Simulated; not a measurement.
# Single-point calculation, with input and output: W$_{2}$S

W$_{2}$S (3 atoms in the cell), computed with DFT PBE, scalar-relativistic, plane waves, PAW, spin-polarised.

The structure was made by swapping elements on the sites of another compound; it need not be a known phase. It belongs to a series of runs on one base structure; here: 3R molybdenite type (R3m, No. 160). Figures and captions count atoms from 1; the log counts them from 0 in places.

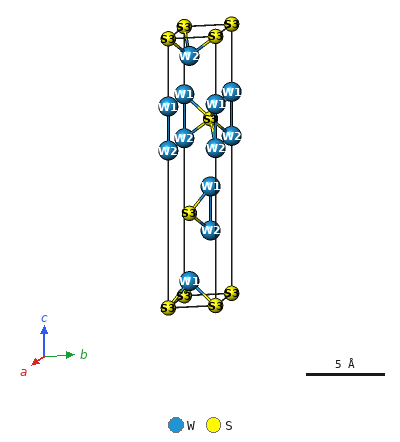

The structure (ball-and-stick view of the cell 3 times as large as that of the calculation, set on its symmetry axes, seen slightly off an axis; atoms are numbered from 1 in the order of the input).

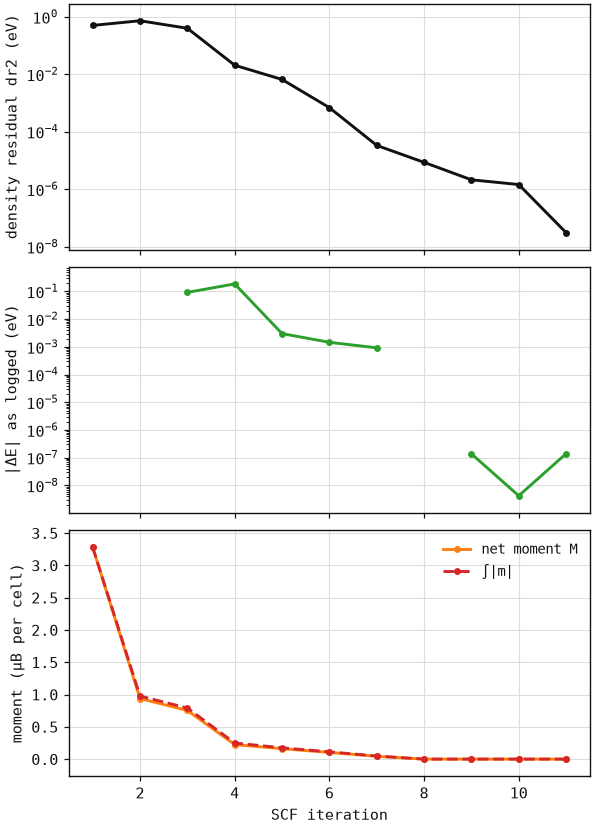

Convergence of the self-consistent field: density residual dr2, size of the energy change and magnetic moment against the SCF iteration. The residual falls almost steadily, with no more than small rises. The net moment goes from 3.3 to 0.0 μB per cell, and ∫|m| falls to zero.

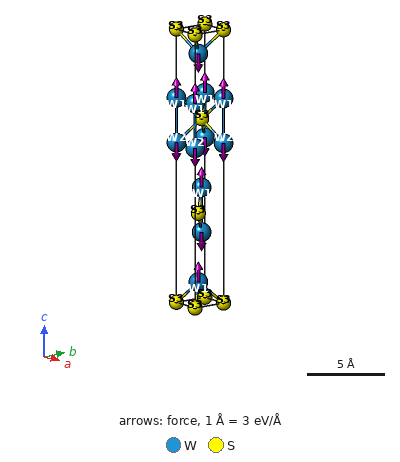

Forces on the atoms as pink arrows (ball-and-stick view of the cell 3 times as large as that of the calculation, set on its symmetry axes, seen slightly off an axis; atoms are numbered from 1 in the order of the input). The largest act on W1 (4.14 eV/Å); W2 (3.84 eV/Å). The geometry is not a stationary point of this energy.

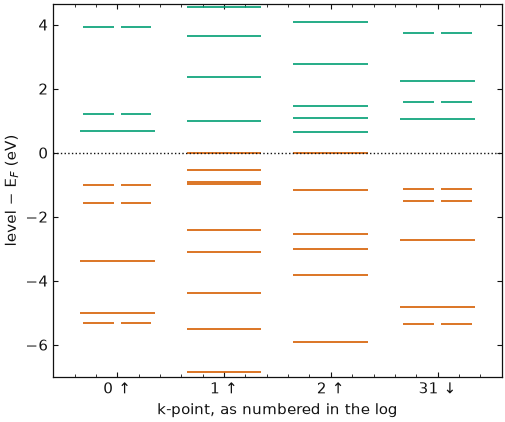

Kohn–Sham levels near the Fermi level (dotted) at the few k-points that the log prints; levels within 0.02 eV of each other stand side by side. The system is metallic on the full mesh.

These pictures come from the run below.

Input file
```yaml
crystal:
  lattice:
    - [1.545980381, 0.8925721891, 5.98580203]
    - [-1.545980381, 0.8925721891, 5.98580203]
    - [0.0, -1.7851443782, 5.98580203]
  atoms:
    - { symbol: W, position: [0.7484, 0.7484, 0.7484] }
    - { symbol: W, position: [0.5849, 0.5849, 0.5849] }
    - { symbol: S, position: [0.0, 0.0, 0.0] }
basis:
  ecutwfc: 420
kpoints:
  mp_grid: { grid: [6, 6, 6] }
hamiltonian:
  xc: pbe
scf:
  occupations: { method: gaussian, width: 0.1 }
  lower_state_search: "off"
output:
  forces: true
  stress: true
  eigenvalues: true
  populations: true
magnetization:
  spin_polarized: true
```

Launch command:
```bash
dft run input.yaml --threads 1 --pin off --max-ram 2560MiB --backend cpu --events-out ev --progress --plain --runs-dir out
```

Log
```
basis.fft_grid_basis auto: the FFT boxes are laid along the combinations [[1, 0, -1], [0, 1, -1], [0, 0, 1]] of the cell's own vectors, 3.092, 3.092 and 6.246 Å long. The dense box has 24×24×45 points. Along the cell's own vectors, as sized, it would have 45×45×45, 3.52 times as many. Of the 6 symmetry operations that the crystal satisfies within crystal.symmetry.tolerance (time reversal apart; of a slab, those that keep its plane) the dense box along the cell's own vectors carries 6, and the one as laid loses 4 of those. basis.fft_grid_basis: typed keeps the cell's own vectors: state it where this run's energies or levels are differenced outside the engine with another run's, or held beside a run that keeps those vectors.
band count auto-derived: 25 (N_el = 34.0; filled up to band 17; 21 by the electrons, moments and atoms)
Engine: dft, aarch64-unknown-linux-gnu
Pseudopotentials: kind: paw
Pseudopotential: W, paw, valence charge 14, recommended cutoff 420 eV (normal), W.paw
Pseudopotential: S, paw, valence charge 6, recommended cutoff 420 eV (normal), S.paw
Functional definition: PBE
  parameter kappa = 0.804
  parameter beta = 0.06672455060314922
  exchange = pbe_x(kappa = kappa, mu = beta*pi^2/3)
  correlation = pbe_c(beta = beta)
Crystal: 3 atoms, lattice volume = 49.559 Å³
Basis set: ecut = 420 eV, 969 PW (Γ), FFT grids on a1−a3, a2−a3, a3, exchange–correlation on 48×48×90 points (8 copies of the dense FFT grid, shifted against one another)
Bands: 25, of which v1, the nominal top of the filled ones, is band 17 counted from 1 (16 counted from 0)
Symmetry: 6 space group operations
Space group: R3m (ITA 160), of the structure as read, at distance tolerance 3.7e-5 Å
k-points: 32 of 216 (time reversal used)
Non-local potential: W, projectors of the file, l = 0: 3, l = 1: 2, l = 2: 2, l = 3: 1
Non-local potential: S, projectors of the file, l = 0: 2, l = 1: 2, l = 2: 2
PAW form: soft (Blöchl's): semilocal exchange-correlation on the pseudo side does not see the compensation charge
PAW one-centre angular grid: W, 590 points (default); XC on 64 Gauss nodes
PAW one-centre angular grid: S, 110 points (default); XC on 64 Gauss nodes
Initial density: superposition of atomic densities (chi_scale 0.1, normalization cell, long waves kept (reshape's long-wave potential 0.02 eV rms))
Initial wavefunctions: pseudopotential atomic-orbital guess
Functional: x = pbe(κ = 0.804, μ = 0.2195149727645171), c = pbe(β = 0.06672455060314922)
iter 1 solved again at ethr=2.15e-3 eV; its pass at ethr=3.10e-3 eV (dr2=7.31e-1 eV) is discarded
SCF iter   1: F=—  HF=-21667.488633 eV  |F-HF|=—  |Δ(HF+E_count)|=         —  Δρ=5.25e-2 (↑4.29e-2 ↓5.25e-2)  dr2=5.01e-1  dr2_m=8.99e-1  M=3.280 μB ∫|m|=3.280 μB  ethr=2.15e-3  ⟨swp⟩=1.3  Hψ=4960  notcnv=0
Mixer restart at iter 1: flushing history
SCF iter   2: F=—  HF=-21669.533456 eV  |F-HF|=—  |Δ(HF+E_count)|=         —  Δρ=4.27e-2 (↑4.27e-2 ↓3.05e-2)  dr2=7.29e-1  dr2_m=4.30e-1  M=0.938 μB ∫|m|=0.976 μB  β_m=0.30  ethr=1.47e-3  ⟨swp⟩=3.3  Hψ=3192  notcnv=0  defer=65
preconditioner: auto → Kerker (q_TF=auto, 2.562 Å⁻¹)  [metal: Δε(μ)=0.007 eV  Ē_g=9.308 eV  σ=0.100 eV  W_gap=0.04  n_scr=16 (ndim 8)  ℏωp=22.4 eV  f_vac=0.000  D(μ)=2.37/eV (n_scr^D=28)]
spin=Collinear: Kerker preconditioning applied to the charge; magnetization (m = ρ↑ − ρ↓) channel mixes plain (no charge-response kernel on spin).
SCF iter   3: F=—  HF=-21669.625945 eV  |F-HF|=—  |Δ(HF+E_count)|=   9.25e-2  Δρ=3.27e-2 (↑3.27e-2 ↓2.41e-2)  dr2=3.99e-1  dr2_m=2.62e-1  M=0.753 μB ∫|m|=0.791 μB  β_m=0.65  ethr=1.47e-3  ⟨swp⟩=2.0  Hψ=2338  notcnv=0  defer=72
SCF iter   4: F=—  HF=-21669.812980 eV  |F-HF|=—  |Δ(HF+E_count)|=   1.87e-1  Δρ=3.83e-3 (↑3.22e-3 ↓3.83e-3)  dr2=2.06e-2  dr2_m=3.25e-3  M=0.225 μB ∫|m|=0.249 μB  β_m=0.77  ethr=1.17e-3  ⟨swp⟩=2.2  Hψ=2721  notcnv=0  defer=89
SCF iter   5: F=—  HF=-21669.815985 eV  |F-HF|=—  |Δ(HF+E_count)|=   3.01e-3  Δρ=2.12e-3 (↑2.12e-3 ↓1.81e-3)  dr2=6.59e-3  dr2_m=1.19e-3  M=0.161 μB ∫|m|=0.175 μB  β_m=0.85  ethr=6.07e-5  ⟨swp⟩=1.8  Hψ=2371  notcnv=0  defer=85
SCF iter   6: F=—  HF=-21669.817442 eV  |F-HF|=—  |Δ(HF+E_count)|=   1.46e-3  Δρ=1.09e-3 (↑1.09e-3 ↓1.02e-3)  dr2=6.88e-4  dr2_m=4.49e-4  M=0.104 μB ∫|m|=0.112 μB  β_m=0.92  ethr=1.94e-5  ⟨swp⟩=2.3  Hψ=1959  notcnv=0  defer=85
SCF iter   7: F=—  HF=-21669.818367 eV  |F-HF|=—  |Δ(HF+E_count)|=   9.24e-4  Δρ=4.42e-4 (↑4.15e-4 ↓4.42e-4)  dr2=3.34e-5  dr2_m=7.51e-5  M=0.044 μB ∫|m|=0.047 μB  β_m=0.96  ethr=2.02e-6  ⟨swp⟩=2.4  Hψ=2587  notcnv=0  defer=85
Mixer restart at iter 7: flushing history
SCF iter   8: F=—  HF=-21669.818572 eV  |F-HF|=—  |Δ(HF+E_count)|=         —  Δρ=5.26e-5 (↑5.26e-5 ↓5.26e-5)  dr2=8.58e-6  dr2_m=0.00e0  M=0.000 μB ∫|m|=0.000 μB  β_m=0.96  ethr=9.83e-8  ⟨swp⟩=4.8  Hψ=2578  notcnv=0  defer=5
SCF iter   9: F=—  HF=-21669.818571 eV  |F-HF|=—  |Δ(HF+E_count)|=   1.38e-7  Δρ=2.24e-5 (↑2.24e-5 ↓2.24e-5)  dr2=2.12e-6  dr2_m=0.00e0  M=0.000 μB ∫|m|=0.000 μB  β_m=0.98  ethr=2.52e-8  ⟨swp⟩=1.0  Hψ=1056  notcnv=0  defer=5
SCF iter  10: F=—  HF=-21669.818571 eV  |F-HF|=—  |Δ(HF+E_count)|=   4.22e-9  Δρ=1.46e-5 (↑1.46e-5 ↓1.46e-5)  dr2=1.45e-6  dr2_m=0.00e0  M=0.000 μB ∫|m|=0.000 μB  β_m=0.81  ethr=6.22e-9  ⟨swp⟩=2.0  Hψ=905  notcnv=0  defer=5
SCF iter  11: F=-21669.818571 eV  HF=-21669.818571 eV  |F-HF|=2.22e-8  |Δ(HF+E_count)|=   1.40e-7  Δρ=2.42e-6 (↑2.42e-6 ↓2.42e-6)  dr2=3.08e-8  dr2_m=0.00e0  M=0.000 μB ∫|m|=0.000 μB  ethr=2.94e-10  ⟨swp⟩=8.3  Hψ=3274  notcnv=0
SCF 1 converged in 11 iterations: F = -21669.818571 eV  dr2 = 3.08e-8
  greatest PAW one-centre occupation: 0.999 electrons in one spin orbital (limit 2), on the W atom at site 1 (counted from 0), in its partial waves of l = 0
SCF converged after 11 iterations
Magnetization: 0.0000 μB (17.0000 up, 17.0000 down)
Absolute magnetization: 0.0000 μB (∫|ρ↑−ρ↓|)
Spin contamination: 0.0000 ħ² per cell (⟨S²⟩ above its minimum at these occupations)
Per-site moments (μB) at R_I (Å): [(0.0, 0.9533069118862869), (0.0, 0.9534637433357468), (0.0, 0.9533069118862869)]
Free energy (F): -21669.818571 eV
Harris-Foulkes:  -21669.818571 eV  (|F-HF|=2.22e-8)
Internal energy: -21669.803173 eV  (E = F + TS)
E sigma→0 (E₀):  -21669.810872 eV
Entropy (-TS):   -0.015399 eV (-5.133 meV/atom)
Fermi energy:    17.670516 eV
--- Per-component energies (eV) ---
  E_band       = -259.042833
  E_kinetic    = 1015.865971
  E_local      = -1828.700236  (includes V_loc(G=0)·N_el)
  E_nonlocal   = 29.520350
  E_hartree    = 673.806389
  E_xc         = -632.104161
  E_vxc        = -566.782605  (∫ρ·V_xc dr)
  E_paw        = -17726.382691  (= ΣΔE_a)
  E_vpaw       = -256.556307  (= ΣTr[D̂ρ^β])
  E_aug_tail   = -0.000114  (compensation charges beyond the density's cutoff)
  E_ewald      = -3201.808680
  E_smearing   = -0.015399  (= −TS)
  E_closure    = 0.000000  (closes the sum)
  Σ components = -21669.818571   (vs F -21669.818571, Δ=0.00e0)
--- Forces (eV/Å), atoms counted from 1 ---
  atom   1  W      0.00000000    -0.00000000     4.13660604
  atom   2  W      0.00000000    -0.00000000    -3.84392223
  atom   3  S      0.00000000    -0.00000000    -0.29270940
  max |Σ_I F_I| component: 2.56e-5 eV/Å
--- Stress (GPa, compression-positive) ---
        1.359504       0.000000      -0.000000
        0.000000       1.359504      -0.000000
       -0.000000      -0.000000      -2.905148
  P = ⅓ Tr σ = -0.0620 GPa (-0.620 kbar)
--- Band table (eV; the first three rows and the last of 64) ---
  k-point 0 ↑: bands = ["-56.6892", "-56.6529", "-21.3338", "-20.9439", "-20.7137", "-20.7137", "-20.6831", "-20.6831", "0.3167", "8.5090", "12.3487", "12.3487", "12.6528", "14.2758", "16.0876", "16.0876", "16.6737", "16.6737", "18.3545", "18.8878", "18.8878", "21.5977", "21.5977", "22.6922", "23.1155"]
  k-point 1 ↑: bands = ["-56.6828", "-56.6468", "-21.3066", "-20.9361", "-20.8291", "-20.7882", "-20.7397", "-20.7091", "0.6667", "9.0448", "10.8200", "12.1662", "13.2895", "14.5536", "15.2450", "16.7048", "16.7586", "17.1417", "17.6572", "18.6538", "20.0331", "21.3154", "22.2257", "23.6553", "24.8762"]
  k-point 2 ↑: bands = ["-56.6702", "-56.6345", "-21.2513", "-21.0556", "-21.0016", "-20.9106", "-20.7913", "-20.7606", "1.4326", "8.8788", "9.8436", "11.7569", "13.8480", "14.6767", "15.1418", "16.5020", "17.6666", "18.3169", "18.7396", "19.1352", "20.4368", "21.7400", "22.8139", "23.9629", "24.8520"]
  k-point 31 ↓: bands = ["-56.6882", "-56.6538", "-21.2769", "-21.0041", "-20.7181", "-20.7181", "-20.6787", "-20.6787", "0.3749", "8.1683", "12.3226", "12.3226", "12.8624", "14.9445", "16.1523", "16.1523", "16.5388", "16.5388", "18.7229", "19.2392", "19.2392", "19.8990", "21.4062", "21.4062", "24.4181"]
--- Löwdin populations: 3 sites ---
  site symbol       q [e]    m [muB]
     0      W     13.9239     0.0000
     1      W     13.9030     0.0000
     2      S      5.6591     0.0000
  spilling = 0.015117 (of n_electrons = 34.000000)
```

File populations.tsv
```
# site	symbol	l	j	q_up	q_dn
# orbitals = lowdin
# n_electrons = 34.000000
# spilling = 0.015117
0	W	0_5S	-	0.989489	0.989489
0	W	0_6S	-	0.387773	0.387773
0	W	1_5P	-	2.995346	2.995346
0	W	2_5D	-	2.589347	2.589347
1	W	0_5S	-	0.989490	0.989490
1	W	0_6S	-	0.390007	0.390007
1	W	1_5P	-	2.995387	2.995387
1	W	2_5D	-	2.576631	2.576631
2	S	0_3S	-	0.753612	0.753612
2	S	1_3P	-	2.075926	2.075926
```

Results in brief

| quantity | value |
| --- | --- |
| outcome | converged |
| space group (tolerance 0.01 Å) | R3m (160) |
| electrons treated | 34 |
| free energy | −21669.8186 eV |
| Fermi energy | 17.671 eV |
| gap on the k-point mesh | none (metallic) |
| net moment of the cell | 0.00 μB |
| integrated absolute moment | 0.00 μB |
| pressure | −0.06 GPa |
| largest force (length of the vector) | 4.137 eV/Å |
| hardware | 1 thread of Arm Neoverse V1, 24 GiB of memory available, shared host |
| wall time | 9.7 s |
| peak memory | 0.35 GiB |

Remarks

The program warns: spin is on but no starting moments are given; the state was not tested for a lower one. Spin–orbit coupling is left out, which matters for W.
